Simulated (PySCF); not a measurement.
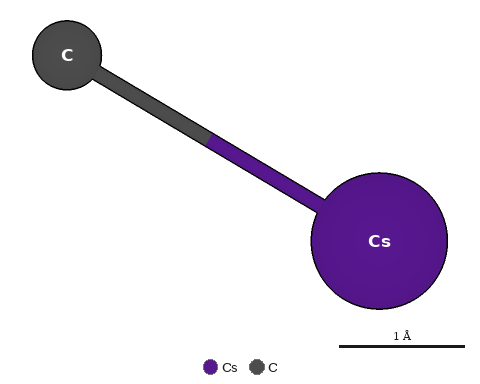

A diatomic species, drawn at its r2SCAN/jorge-DZP-DKH (UKS) bond length. Charge 0, quartet. Singly occupied orbitals: π↑↑ σ↑. Program: PySCF 2.14.0; spin-free X2C-1e, Gaussian nucleus.

Give the equilibrium distance, the harmonic wavenumber and the dissociation energy to ground-configuration atoms with HF/jorge-DZP-DKH (UHF); MN15/jorge-DZP-DKH (UKS); PBE/jorge-DZP-DKH (UKS); r2SCAN/jorge-DZP-DKH (UKS).

The species is CCs.

```json
{"level": "HF/jorge-DZP-DKH (UHF)", "r_e (Å)": "2.923", "ω_e (cm⁻¹)": "305", "D_e (eV)": "1.20"}
{"level": "MN15/jorge-DZP-DKH (UKS)", "r_e (Å)": "2.875", "ω_e (cm⁻¹)": "288", "D_e (eV)": "1.66"}
{"level": "PBE/jorge-DZP-DKH (UKS)", "r_e (Å)": "2.924", "ω_e (cm⁻¹)": "265", "D_e (eV)": "1.95"}
{"level": "r2SCAN/jorge-DZP-DKH (UKS)", "r_e (Å)": "2.907", "ω_e (cm⁻¹)": "283", "D_e (eV)": "1.99"}
```
